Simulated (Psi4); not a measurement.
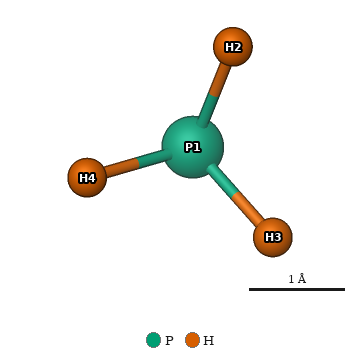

**Figure 1.** The structure (ball-and-stick view, seen on its broad side; atoms are numbered from 1 in the order of the input). Bond lengths as drawn: H–P 1.42 Å.

# Frequency calculation, with input and output: PH$_{3}$ (part 1 of 3)

The run: frequency calculation of PH$_{3}$. Method and program: HF/6-311++G(2d,2p), RHF (Psi4 1.11).

The geometry comes from this level: PBE0-D4/def2-TZVP.

### Log
```
Psi4 1.11 release

gradient() will perform analytic gradient computation.

   => Loading Basis Set <=

    Name: 6-311++G(2D,2P)
    Role: ORBITAL
    Keyword: BASIS

         ---------------------------------------------------------
                                   SCF
                              RHF Reference
                        1 Threads,   1525 MiB Core
         ---------------------------------------------------------

  ==> Geometry <==

    Molecular point group: c1
    Full point group: C1

    Geometry (in Angstrom), charge = 0, multiplicity = 1:

       Center              X                  Y                   Z               Mass
    ------------   -----------------  -----------------  -----------------  -----------------
         P           -0.041956533481    -0.039619341630    -0.037542032593    30.973761998420
         H           -0.041956533481    -0.039619341630     1.382239967407     1.007825032230
         H           -0.041956533481     1.378082578210    -0.114108606940     1.007825032230
         H            1.373374670687    -0.120831188417    -0.114341818353     1.007825032230

  Running in c1 symmetry.

  Rotational constants: A =      4.44589  B =      4.44523  C =      3.93621 [cm^-1]
  Rotational constants: A = 133284.41144  B = 133264.50797  C = 118004.63402 [MHz]
  Nuclear repulsion =   17.542619192579121

  Charge       = 0
  Multiplicity = 1
  Electrons    = 18
  Nalpha       = 9
  Nbeta        = 9

  ==> Algorithm <==

  SCF Algorithm Type is PK.
  DIIS enabled.
  MOM enabled.
  Fractional occupation disabled.
  Guess Type is SAD.
  Energy threshold   = 1.00e-08
  Density threshold  = 1.00e-09
  Integral threshold = 1.00e-12

  ==> Primary Basis <==

  Basis Set: 6-311++G(2D,2P)
    Blend: 6-311++G(2D,2P)
    Number of shells: 33
    Number of basis functions: 65
    Number of Cartesian functions: 67
    Spherical Harmonics?: true
    Max angular momentum: 2

  ==> Integral Setup <==

  Using in-core PK algorithm.
   Calculation information:
      Number of atoms:                   4
      Number of AO shells:              33
      Number of primitives:             50
      Number of atomic orbitals:        67
      Number of basis functions:        65

      Integral cutoff                 1.00e-12
      Number of threads:                 1

  Performing in-core PK
  Using 4603170 doubles for integral storage.
  We computed 157641 shell quartets total.
  Whereas there are 157641 unique shell quartets.

  ==> DiskJK: Disk-Based J/K Matrices <==

    J tasked:                  Yes
    K tasked:                  Yes
    wK tasked:                  No
    Memory [MiB]:             1144
    Schwarz Cutoff:          1E-12

  Minimum eigenvalue in the overlap matrix is 9.6185134311E-04.
  Reciprocal condition number of the overlap matrix is 1.3026250217E-04.
    Using symmetric orthogonalization.

  ==> Pre-Iterations <==

  SCF Guess: Superposition of Atomic Densities via on-the-fly atomic UHF (no occupation information).

   -------------------------
    Irrep   Nso     Nmo
   -------------------------
     A         65      65
   -------------------------
    Total      65      65
   -------------------------

  ==> Iterations <==

                        Total Energy        Delta E     RMS |[F,P]|

   @RHF iter SAD:  -342.08591157258928   -3.42086e+02   0.00000e+00
   @RHF iter   1:  -342.44489408653442   -3.58983e-01   3.83732e-03 DIIS/ADIIS
   @RHF iter   2:  -342.47638570104215   -3.14916e-02   1.34323e-03 DIIS/ADIIS
   @RHF iter   3:  -342.47994035475853   -3.55465e-03   3.41819e-04 DIIS/ADIIS
   @RHF iter   4:  -342.48088985860119   -9.49504e-04   5.15620e-05 DIIS
   @RHF iter   5:  -342.48090847941450   -1.86208e-05   1.02681e-05 DIIS/MOM
   @RHF iter   6:  -342.48090896128537   -4.81871e-07   1.95895e-06 DIIS/MOM
   @RHF iter   7:  -342.48090898662355   -2.53382e-08   2.88257e-07 DIIS/MOM
   @RHF iter   8:  -342.48090898716015   -5.36602e-10   3.37248e-08 DIIS/MOM
   @RHF iter   9:  -342.48090898716987   -9.72022e-12   6.06814e-09 DIIS/MOM
   @RHF iter  10:  -342.48090898717027   -3.97904e-13   1.27770e-09 DIIS/MOM
   @RHF iter  11:  -342.48090898717004    2.27374e-13   3.10450e-10 DIIS/MOM
  Energy and wave function converged.

  ==> Post-Iterations <==

    Orbital Energies [Eh]
    ---------------------

    Doubly Occupied:

       1A    -79.944750     2A     -7.487832     3A     -5.381873
       4A     -5.381873     5A     -5.380886     6A     -0.855224
       7A     -0.520369     8A     -0.520327     9A     -0.388942

    Virtual:

      10A      0.041847    11A      0.080407    12A      0.080407
      13A      0.088043    14A      0.092531    15A      0.092534
      16A      0.176351    17A      0.189890    18A      0.189909
      19A      0.268822    20A      0.386162    21A      0.386171
      22A      0.405652    23A      0.455844    24A      0.455860
      25A      0.477348    26A      0.551752    27A      0.551769
      28A      0.682389    29A      0.807190    30A      0.847527
      31A      0.847564    32A      0.926087    33A      0.980709
      34A      0.980762    35A      1.111465    36A      1.111525
      37A      1.181981    38A      1.501049    39A      1.508898
      40A      1.508935    41A      1.928584    42A      1.963629
      43A      1.963688    44A      2.259378    45A      2.259383
      46A      2.338574    47A      2.338626    48A      2.346317
      49A      3.030150    50A      3.030246    51A      3.073683
      52A      4.054918    53A      4.054923    54A      4.099874
      55A      4.167622    56A      4.185973    57A      4.185980
      58A      4.263635    59A      4.419045    60A      4.419065
      61A      7.671390    62A     14.911372    63A     14.929647
      64A     14.929715    65A    166.317064

    Final Occupation by Irrep:
              A
    DOCC [     9 ]
    NA   [     9 ]
    NB   [     9 ]

  @RHF Final Energy:  -342.48090898717004

   => Energetics <=

    Nuclear Repulsion Energy =             17.5426191925791208
    One-Electron Energy =                -508.3229036947006989
    Two-Electron Energy =                 148.2993755149515778
    Total Energy =                       -342.4809089871699825

Computation Completed

Properties will be evaluated at   0.000000,   0.000000,   0.000000 [a0]

Properties computed using the SCF density matrix

 Multipole Moments:

 ------------------------------------------------------------------------------------
     Multipole            Electronic (a.u.)      Nuclear  (a.u.)        Total (a.u.)
 ------------------------------------------------------------------------------------

 L = 1.  Multiply by 2.5417464519 to convert [e a0] to [Debye]
 Dipole X            :         -1.0855935            1.2474339            0.1618405
 Dipole Y            :         -1.0251978            1.1779455            0.1527477
 Dipole Z            :         -0.9714914            1.1161838            0.1446924
 Magnitude           :                                                    0.2654432

 ------------------------------------------------------------------------------------

	total time  =          1 seconds =       0.02 minutes

         ------------------------------------------------------------
                                   SCF GRAD
         ------------------------------------------------------------

  ==> Geometry <==

    Molecular point group: c1
    Full point group: C1

    Geometry (in Angstrom), charge = 0, multiplicity = 1:

       Center              X                  Y                   Z               Mass
    ------------   -----------------  -----------------  -----------------  -----------------
         P           -0.041956533481    -0.039619341630    -0.037542032593    30.973761998420
         H           -0.041956533481    -0.039619341630     1.382239967407     1.007825032230
         H           -0.041956533481     1.378082578210    -0.114108606940     1.007825032230
         H            1.373374670687    -0.120831188417    -0.114341818353     1.007825032230

  Nuclear repulsion =   17.542619192579121

  ==> Basis Set <==

  Basis Set: 6-311++G(2D,2P)
    Blend: 6-311++G(2D,2P)
    Number of shells: 33
    Number of basis functions: 65
    Number of Cartesian functions: 67
    Spherical Harmonics?: true
    Max angular momentum: 2

  ==> DirectJKGrad: Integral-Direct SCF Gradients <==

    Gradient:                    1
    J tasked:                  Yes
    K tasked:                  Yes
    wK tasked:                  No
    Integrals threads:           1
    Schwarz Cutoff:          1E-12

  -Total Gradient:
     Atom            X                  Y                   Z
    ------   -----------------  -----------------  -----------------
       1       -0.011024882410    -0.010433957257    -0.009899793989
       2        0.002359292658     0.002239839240     0.006093998543
       3        0.002351513575     0.006200967892     0.001908914863
       4        0.006314076177     0.001993150124     0.001896880584

	total time  =          0 seconds =       0.00 minutes

  Based on options and gradient (rms=6.27E-03), recommend projecting translations and projecting rotations.
hessian() will perform analytic frequency computation.

   => Loading Basis Set <=

    Name: 6-311++G(2D,2P)
    Role: ORBITAL
    Keyword: BASIS

         ---------------------------------------------------------
                                   SCF
                              RHF Reference
                        1 Threads,   1525 MiB Core
         ---------------------------------------------------------

  ==> Geometry <==

    Molecular point group: c1
    Full point group: C1

    Geometry (in Angstrom), charge = 0, multiplicity = 1:

       Center              X                  Y                   Z               Mass
    ------------   -----------------  -----------------  -----------------  -----------------
         P           -0.041956533481    -0.039619341630    -0.037542032593    30.973761998420
         H           -0.041956533481    -0.039619341630     1.382239967407     1.007825032230
         H           -0.041956533481     1.378082578210    -0.114108606940     1.007825032230
         H            1.373374670687    -0.120831188417    -0.114341818353     1.007825032230

  Running in c1 symmetry.

  Rotational constants: A =      4.44589  B =      4.44523  C =      3.93621 [cm^-1]
  Rotational constants: A = 133284.41144  B = 133264.50797  C = 118004.63402 [MHz]
  Nuclear repulsion =   17.542619192579117

  Charge       = 0
  Multiplicity = 1
  Electrons    = 18
  Nalpha       = 9
  Nbeta        = 9

  ==> Algorithm <==

  SCF Algorithm Type is PK.
  DIIS enabled.
  MOM enabled.
  Fractional occupation disabled.
  Guess Type is SAD.
  Energy threshold   = 1.00e-08
  Density threshold  = 1.00e-09
  Integral threshold = 1.00e-12

  ==> Primary Basis <==

  Basis Set: 6-311++G(2D,2P)
    Blend: 6-311++G(2D,2P)
    Number of shells: 33
    Number of basis functions: 65
    Number of Cartesian functions: 67
    Spherical Harmonics?: true
    Max angular momentum: 2

  ==> Integral Setup <==

  Using in-core PK algorithm.
   Calculation information:
      Number of atoms:                   4
      Number of AO shells:              33
      Number of primitives:             50
      Number of atomic orbitals:        67
      Number of basis functions:        65

      Integral cutoff                 1.00e-12
      Number of threads:                 1

  Performing in-core PK
  Using 4603170 doubles for integral storage.
  We computed 157641 shell quartets total.
  Whereas there are 157641 unique shell quartets.

  ==> DiskJK: Disk-Based J/K Matrices <==

    J tasked:                  Yes
    K tasked:                  Yes
    wK tasked:                  No
    Memory [MiB]:             1144
    Schwarz Cutoff:          1E-12

  Minimum eigenvalue in the overlap matrix is 9.6185134311E-04.
  Reciprocal condition number of the overlap matrix is 1.3026250217E-04.
    Using symmetric orthogonalization.

  ==> Pre-Iterations <==

  SCF Guess: Superposition of Atomic Densities via on-the-fly atomic UHF (no occupation information).

   -------------------------
    Irrep   Nso     Nmo
   -------------------------
     A         65      65
   -------------------------
    Total      65      65
   -------------------------

  ==> Iterations <==

                        Total Energy        Delta E     RMS |[F,P]|

   @RHF iter SAD:  -342.08591157258905   -3.42086e+02   0.00000e+00
   @RHF iter   1:  -342.44489408653413   -3.58983e-01   3.83732e-03 DIIS/ADIIS
   @RHF iter   2:  -342.47638570104226   -3.14916e-02   1.34323e-03 DIIS/ADIIS
   @RHF iter   3:  -342.47994035475801   -3.55465e-03   3.41819e-04 DIIS/ADIIS
   @RHF iter   4:  -342.48088985860085   -9.49504e-04   5.15620e-05 DIIS
   @RHF iter   5:  -342.48090847941421   -1.86208e-05   1.02681e-05 DIIS/MOM
   @RHF iter   6:  -342.48090896128514   -4.81871e-07   1.95895e-06 DIIS/MOM
   @RHF iter   7:  -342.48090898662304   -2.53379e-08   2.88257e-07 DIIS/MOM
   @RHF iter   8:  -342.48090898715981   -5.36772e-10   3.37248e-08 DIIS/MOM
   @RHF iter   9:  -342.48090898716953   -9.72022e-12   6.06814e-09 DIIS/MOM
   @RHF iter  10:  -342.48090898716958   -5.68434e-14   1.27770e-09 DIIS/MOM
   @RHF iter  11:  -342.48090898716970   -1.13687e-13   3.10451e-10 DIIS/MOM
  Energy and wave function converged.

  ==> Post-Iterations <==

    Orbital Energies [Eh]
    ---------------------

    Doubly Occupied:

       1A    -79.944750     2A     -7.487832     3A     -5.381873
       4A     -5.381873     5A     -5.380886     6A     -0.855224
       7A     -0.520369     8A     -0.520327     9A     -0.388942

    Virtual:

      10A      0.041847    11A      0.080407    12A      0.080407
      13A      0.088043    14A      0.092531    15A      0.092534
      16A      0.176351    17A      0.189890    18A      0.189909
      19A      0.268822    20A      0.386162    21A      0.386171
      22A      0.405652    23A      0.455844    24A      0.455860
      25A      0.477348    26A      0.551752    27A      0.551769
      28A      0.682389    29A      0.807190    30A      0.847527
      31A      0.847564    32A      0.926087    33A      0.980709
      34A      0.980762    35A      1.111465    36A      1.111525
      37A      1.181981    38A      1.501049    39A      1.508898
      40A      1.508935    41A      1.928584    42A      1.963629
      43A      1.963688    44A      2.259378    45A      2.259383
      46A      2.338574    47A      2.338626    48A      2.346317
      49A      3.030150    50A      3.030246    51A      3.073683
      52A      4.054918    53A      4.054923    54A      4.099874
      55A      4.167622    56A      4.185973    57A      4.185980
      58A      4.263635    59A      4.419045    60A      4.419065
      61A      7.671390    62A     14.911372    63A     14.929647
      64A     14.929715    65A    166.317064

    Final Occupation by Irrep:
              A
    DOCC [     9 ]
    NA   [     9 ]
    NB   [     9 ]

  @RHF Final Energy:  -342.48090898716970

   => Energetics <=

    Nuclear Repulsion Energy =             17.5426191925791173
    One-Electron Energy =                -508.3229036947002442
    Two-Electron Energy =                 148.2993755149514072
    Total Energy =                       -342.4809089871696983

Computation Completed

Properties will be evaluated at   0.000000,   0.000000,   0.000000 [a0]

Properties computed using the SCF density matrix

 Multipole Moments:

 ------------------------------------------------------------------------------------
     Multipole            Electronic (a.u.)      Nuclear  (a.u.)        Total (a.u.)
 ------------------------------------------------------------------------------------

 L = 1.  Multiply by 2.5417464519 to convert [e a0] to [Debye]
 Dipole X            :         -1.0855935            1.2474339            0.1618405
 Dipole Y            :         -1.0251978            1.1779455            0.1527477
 Dipole Z            :         -0.9714914            1.1161838            0.1446924
 Magnitude           :                                                    0.2654432

 ------------------------------------------------------------------------------------

	total time  =          1 seconds =       0.02 minutes

         ------------------------------------------------------------
                                   SCF HESS
         ------------------------------------------------------------

  ==> Geometry <==

    Molecular point group: c1
    Full point group: C1

    Geometry (in Angstrom), charge = 0, multiplicity = 1:

       Center              X                  Y                   Z               Mass
    ------------   -----------------  -----------------  -----------------  -----------------
         P           -0.041956533481    -0.039619341630    -0.037542032593    30.973761998420
         H           -0.041956533481    -0.039619341630     1.382239967407     1.007825032230
         H           -0.041956533481     1.378082578210    -0.114108606940     1.007825032230
         H            1.373374670687    -0.120831188417    -0.114341818353     1.007825032230

  Nuclear repulsion =   17.542619192579117

  ==> Basis Set <==

  Basis Set: 6-311++G(2D,2P)
    Blend: 6-311++G(2D,2P)
    Number of shells: 33
    Number of basis functions: 65
    Number of Cartesian functions: 67
    Spherical Harmonics?: true
    Max angular momentum: 2

  ==> DirectJKGrad: Integral-Direct SCF Gradients <==

    Gradient:                    2
    J tasked:                  Yes
    K tasked:                  Yes
    wK tasked:                  No
    Integrals threads:           1
    Schwarz Cutoff:          1E-12

  ## JHess (Symmetry 0) ##
  Irrep: 1 Size: 12 x 12

                 1                   2                   3                   4                   5
```

The Psi4 run behind this (4 atoms in its input) took 10 s on one thread of Intel Xeon Platinum 8488C (Sapphire Rapids). The command was `psi4 -i h3p.inp -o h3p.out -n 1`. The host was shared with other jobs.
